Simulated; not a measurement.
EuPtO2

```cif
data_structure
_symmetry_space_group_name_H-M 'P 1'
_symmetry_Int_Tables_number 1
_cell_length_a 3.7507
_cell_length_b 3.7507
_cell_length_c 17.4735
_cell_angle_alpha 90.000
_cell_angle_beta 90.000
_cell_angle_gamma 120.000
_cell_volume 212.88
loop_
_atom_site_label
_atom_site_type_symbol
_atom_site_fract_x
_atom_site_fract_y
_atom_site_fract_z
_atom_site_occupancy
Pt1 Pt 0.00000 0.00000 0.00000 1
Pt2 Pt 0.66667 0.33333 0.33333 1
Pt3 Pt 0.33333 0.66667 0.66667 1
Eu1 Eu 0.33333 0.66667 0.16667 1
Eu2 Eu 0.00000 0.00000 0.50000 1
Eu3 Eu 0.66667 0.33333 0.83333 1
O1 O 0.00000 0.00000 0.11133 1
O2 O 0.66667 0.33333 0.44467 1
O3 O 0.33333 0.66667 0.77800 1
O4 O 0.66667 0.33333 0.22200 1
O5 O 0.33333 0.66667 0.55533 1
O6 O 0.00000 0.00000 0.88867 1
```

Space group R-3m; started from the delafossite prototype, which need not be the ambient phase; Hubbard U of 6 eV on Eu f only; spin-polarised.

The calculation used DFT PBE+U, scalar-relativistic, plane waves, PAW.

In a PAW calculation such maps are meaningful between the atoms, not at the nuclei.

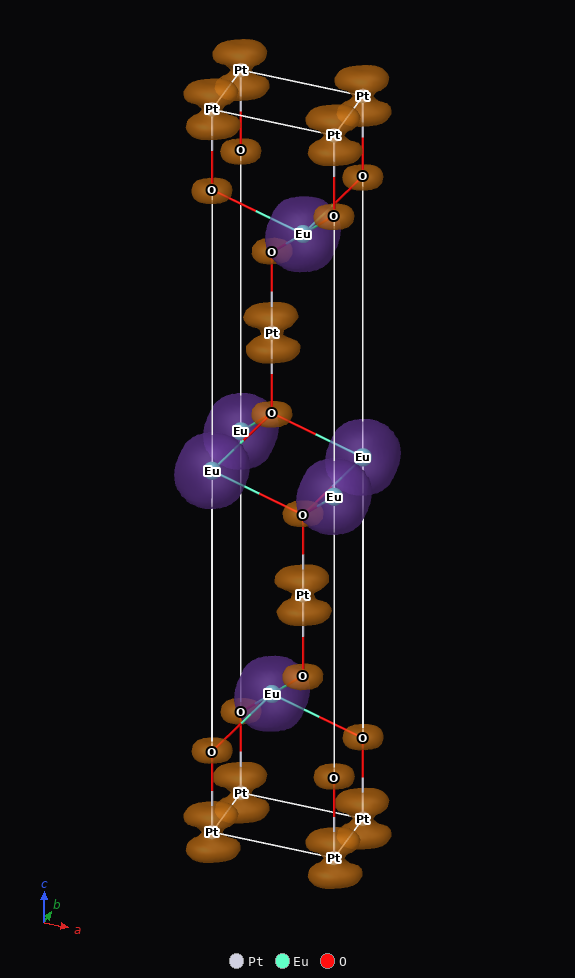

Figure 1. Isosurfaces of the magnetisation density (up minus down) at +0.2 (orange) and −0.2 e/Å³ (purple), seen slightly off an axis. Sticks mark near contacts.

### Where is the spin, and how is it ordered?

The largest spin moments sit on Eu: −6.1 μB (×3) in one cell of 12 atoms, with smaller moments on other sites: Pt (up to +0.56 μB) and O (up to +0.21 μB): parallel main moments, as they must be, since the calculation's own cell holds one magnetic site. The cell of the calculation (4 atoms) carries 5.0 μB of net spin moment.

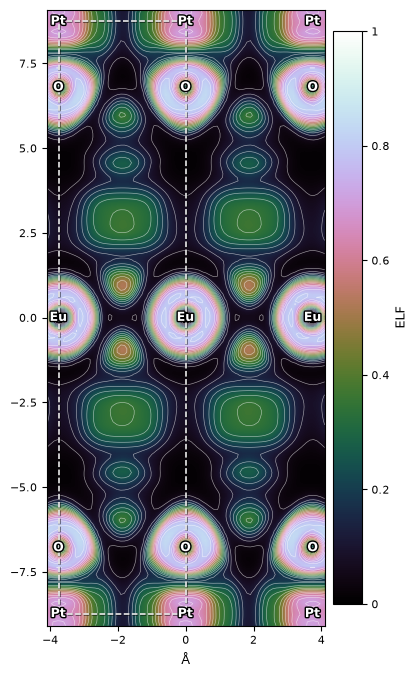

Figure 2. Electron localisation function on the (100) plane of the conventional cell.

### Describe what can be read from this map.

The section cuts through Pt, Eu and O sites. Pt–O (1.95 Å): the ELF peaks at about 0.80 in the valence shell of O, 0.6 Å from its nucleus, and is about 0.20 at the midpoint. The features right at Pt and Eu lie inside the PAW spheres, where the map follows smoothed inner orbitals and isn't to be read closely.

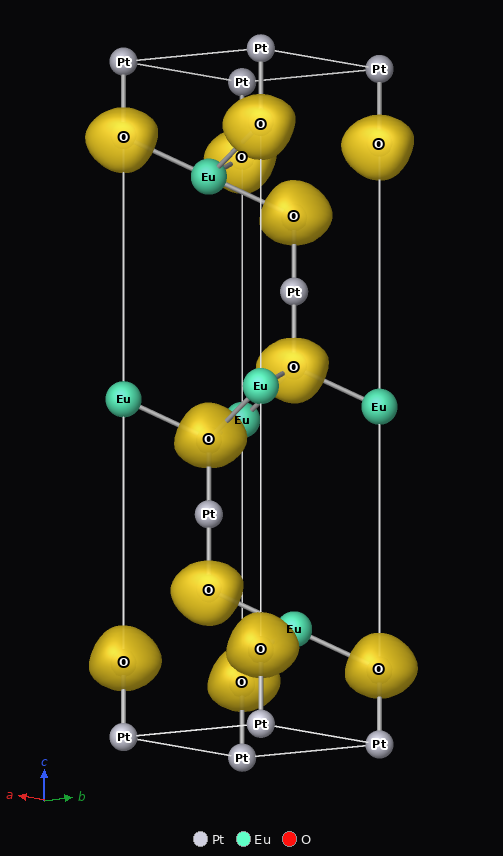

Figure 3. Isosurface of the electron localisation function at 0.65 (yellow), seen at an oblique angle. Only the valence region is drawn (cores and ρ < 0.01 e/Å³ removed). Sticks mark near contacts.

### Describe the localisation domains.

The surface consists of six regions wrapped around O (the valence shell of each), counted in one cell of 12 atoms. Regions shared between cells count once. Along the contacts the grid gives the following. Eu–O (2.37 Å): the ELF peaks at about 0.85 in the valence shell of O, 0.6 Å from its nucleus, and drops to about 0.15 between the two atoms; no localised pair shows between them.

### Metal or insulator at this level of theory?

It has no gap at the Fermi level in this calculation; for some compounds with open d or f shells that is a failure of the functional, or of the magnetic order tried, and not a property.

Run time: the PBE+U single point behind this (4 atoms in its input) took 26 s of wall time on 2 threads of Arm Neoverse V2, with a peak memory of 0.83 GiB. Command: `dft run input.yaml --threads 2 --pin off --max-ram 2662MiB --backend cpu --events-out ev --progress --plain --runs-dir out`. The host was shared, so the time is rough. The program was a development build.
